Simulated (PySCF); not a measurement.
## Spin–spin coupling calculation of C2H7NSi2

C2H7NSi2, computed with wB97X/Sadlej pVTZ indirect spin-spin coupling, non-relativistic, IEF-PCM tetrahydrofuran (PySCF 2.14.0).

The geometry comes from this level: GFN2-xTB. It belongs to a series of runs on one base structure; here: solvent tetrahydrofuran; wB97X/Sadlej pVTZ.

Figures and captions count atoms from 1; the log counts them from 0 in places.

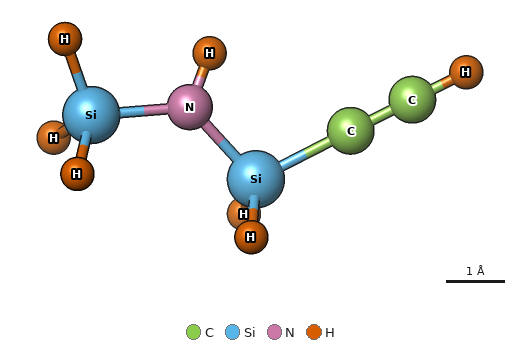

Figure 1. The input geometry (ball-and-stick view, seen at a tilt). Bond lengths as drawn: C–C 1.20 Å, C–H 1.05 Å, C–Si 1.85 Å, H–N 1.01 Å, H–Si 1.46 to 1.47 Å and N–Si 1.73 Å.

## Results in brief

| quantity | value |
| --- | --- |
| outcome | converged |
| total energy | −714.104977 hartree |
| HOMO | −9.71 eV |
| LUMO | 1.16 eV |
| dipole moment | 1.07 D |
| hardware | 1 CPU thread, shared host |
| wall time | 42 s |
| peak memory | 0.94 GiB |

Settings noted for this run: solvent tetrahydrofuran; wB97X/Sadlej pVTZ.

## Input file
```
{"job": {"kind": "j", "xc": "wB97X", "basis": "Sadlej pVTZ", "solvent": "tetrahydrofuran"}, "charge": 0, "multiplicity": 1}
C      3.276714    -0.440355     0.793178
C      2.138871    -0.634419     0.458607
Si     0.392322    -0.939901    -0.076524
N     -0.460070     0.519643     0.314239
Si    -2.148312     0.856959     0.146056
H      4.272223    -0.268625     1.089461
H     -0.195860    -2.048798     0.679832
H      0.383438    -1.212735    -1.521477
H      0.126380     1.321151     0.481424
H     -2.543100     0.898183    -1.267794
H     -2.882455    -0.212280     0.822655
H     -2.358951     2.160493     0.774965
```

The first line tells a small driver script what to run in PySCF; the rest is the geometry in Å.

Command:
```bash
OMP_NUM_THREADS=1 python <driver script> task.json out
```

## What the program printed
```
coarse grid: 10824 points
cycle   1  E = -714.0338953837  dE =  3.568e-01  |g| = 4.625e-01  |ddm| = 2.722e+01
cycle   2  E = -714.0586484933  dE = -2.475e-02  |g| = 3.724e-01  |ddm| = 5.486e+00
cycle   3  E = -714.0875543757  dE = -2.891e-02  |g| = 6.271e-02  |ddm| = 1.608e+00
cycle   4  E = -714.0885916101  dE = -1.037e-03  |g| = 1.800e-02  |ddm| = 4.314e-01
cycle   5  E = -714.0886906146  dE = -9.900e-05  |g| = 4.172e-03  |ddm| = 2.364e-01
cycle   6  E = -714.0886956037  dE = -4.989e-06  |g| = 2.420e-03  |ddm| = 3.423e-02
final grid: 94864 points
cycle   7  E = -714.1049694400  dE = -4.040e-05  |g| = 6.271e-03  |ddm| = 3.200e-01
cycle   8  E = -714.1049692732  dE =  1.668e-07  |g| = 6.003e-03  |ddm| = 6.605e-02
cycle   9  E = -714.1049768079  dE = -7.535e-06  |g| = 5.923e-04  |ddm| = 2.007e-02
cycle  10  E = -714.1049768844  dE = -7.644e-08  |g| = 1.975e-04  |ddm| = 4.222e-03
cycle  11  E = -714.1049768936  dE = -9.279e-09  |g| = 9.198e-05  |ddm| = 1.505e-03
cycle  12  E = -714.1049768961  dE = -2.518e-09  |g| = 1.126e-05  |ddm| = 7.361e-04
cycle  13  E = -714.1049768963  dE = -1.489e-10  |g| = 3.367e-06  |ddm| = 1.423e-04
```

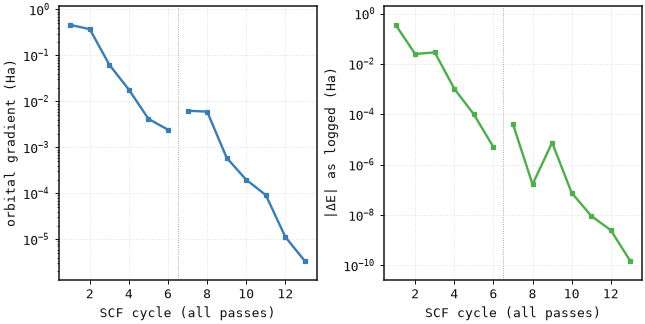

Figure 2. Convergence of the self-consistent field: orbital gradient and size of the energy change against the SCF cycle. The dotted line marks the change from a coarse to the final integration grid. The first 6 cycles use a coarse grid, the final grid takes over at cycle 7, and the field converges after 13 cycles in all.

```
converged SCF energy = -714.1049768963

Indirect spin-spin couplings (Hz)
  i      j    bonds     total        FC       PSO       DSO        SD
  0 C    1 C    1    139.938   135.634     4.225     0.079         -
  0 C    2 Si   2    -22.507   -21.562    -0.542     0.074    -0.477
  0 C    3 N    3     -0.675    -0.751     0.040     0.017     0.018
  0 C    4 Si   4     -0.828    -0.854    -0.040     0.041     0.025
  0 C    5 H    1    223.900   226.022    -2.597     0.475         -
  0 C    6 H    3      2.336     2.301     0.361    -0.326         -
  0 C    7 H    3      2.529     2.487     0.356    -0.315         -
  1 C    2 Si   1    -97.247   -97.706     1.243    -0.108    -0.675
  1 C    3 N    2     -2.128    -2.128     0.007    -0.010     0.004
  1 C    4 Si   3     -6.268    -6.208    -0.051     0.040    -0.049
  1 C    5 H    2     41.794    38.081     4.922    -1.209         -
  1 C    6 H    2      4.807     5.012    -0.048    -0.157         -
  1 C    7 H    2      7.954     8.139    -0.058    -0.127         -
  1 C    8 H    3      3.233     2.993    -0.054     0.294         -
  1 C    9 H    4     -0.204    -0.104     0.082    -0.182         -
  1 C   11 H    4      0.810     0.873     0.086    -0.149         -
  2 Si   3 N    1     20.843    22.534    -2.138     0.045     0.401
  2 Si   4 Si   2      6.080     6.213     0.005    -0.023    -0.115
  2 Si   5 H    3     -3.539    -3.557    -0.224     0.283    -0.041
  2 Si   6 H    1   -208.590  -209.666     1.225    -0.292     0.143
  2 Si   7 H    1   -204.753  -205.828     1.217    -0.288     0.146
  2 Si   8 H    2      2.310     1.624     0.427     0.259    -0.001
  2 Si   9 H    3      0.279     0.177     0.014     0.079     0.010
  2 Si  10 H    3     -1.007    -1.117     0.061     0.026     0.022
  2 Si  11 H    3    -10.090   -10.155    -0.165     0.289    -0.060
  3 N    4 Si   1     17.964    19.456    -1.955     0.039     0.424
  3 N    5 H    4      0.497     0.459    -0.042     0.080     0.000
  3 N    6 H    2     -5.928    -5.985    -0.018     0.071     0.004
  3 N    7 H    2     -3.382    -3.445    -0.031     0.095    -0.000
  3 N    8 H    1    -65.244   -61.702    -2.688    -0.479    -0.375
  3 N    9 H    2     -2.623    -2.665    -0.056     0.099    -0.001
  3 N   10 H    2     -4.965    -4.998    -0.040     0.071     0.003
  3 N   11 H    2     -2.484    -2.531    -0.043     0.068     0.022
  4 Si   6 H    3     -0.389    -0.444    -0.036     0.061     0.029
  4 Si   7 H    3      0.205     0.154    -0.060     0.093     0.018
  4 Si   8 H    2      1.766     1.049     0.445     0.305    -0.033
  4 Si   9 H    1   -181.873  -182.797     0.963    -0.215     0.176
  4 Si  10 H    1   -184.722  -185.586     0.903    -0.223     0.185
  4 Si  11 H    1   -186.682  -187.569     0.906    -0.210     0.190
  5 H    6 H    4     -1.544    -1.098     0.739    -1.185         -
  5 H    7 H    4     -1.442    -1.013     0.738    -1.167         -
  5 H    9 H    6     -0.314    -0.032     0.390    -0.673         -
  5 H   10 H    6     -0.299    -0.023     0.398    -0.673         -
  5 H   11 H    6     -0.207    -0.010     0.322    -0.519         -
  6 H    7 H    2     11.123    12.603     0.584    -2.064         -
  6 H    8 H    3      3.049     4.271     1.354    -2.576         -
  6 H    9 H    4     -0.223     0.209     0.313    -0.744         -
  6 H   10 H    4      0.790     0.213    -0.318     0.896         -
  6 H   11 H    4     -0.726    -0.016     0.495    -1.205         -
  7 H    8 H    3     -1.373    -0.529     0.950    -1.793         -
  7 H    9 H    4      0.392     0.079    -0.141     0.454         -
  7 H   11 H    4     -0.922    -0.145     0.541    -1.318         -
  8 H    9 H    3     -1.458    -0.626     0.956    -1.788         -
  8 H   10 H    3      4.385     5.658     1.418    -2.691         -
  8 H   11 H    3      3.925     3.640    -0.089     0.374         -
  9 H   10 H    2      7.761     9.183     0.621    -2.044         -
  9 H   11 H    2      3.853     5.385     0.647    -2.179         -
 10 H   11 H    2     -0.241     1.418     0.663    -2.322         -
```

Hardware: one thread of Intel Xeon Platinum 8488C. The machine was shared with other jobs.
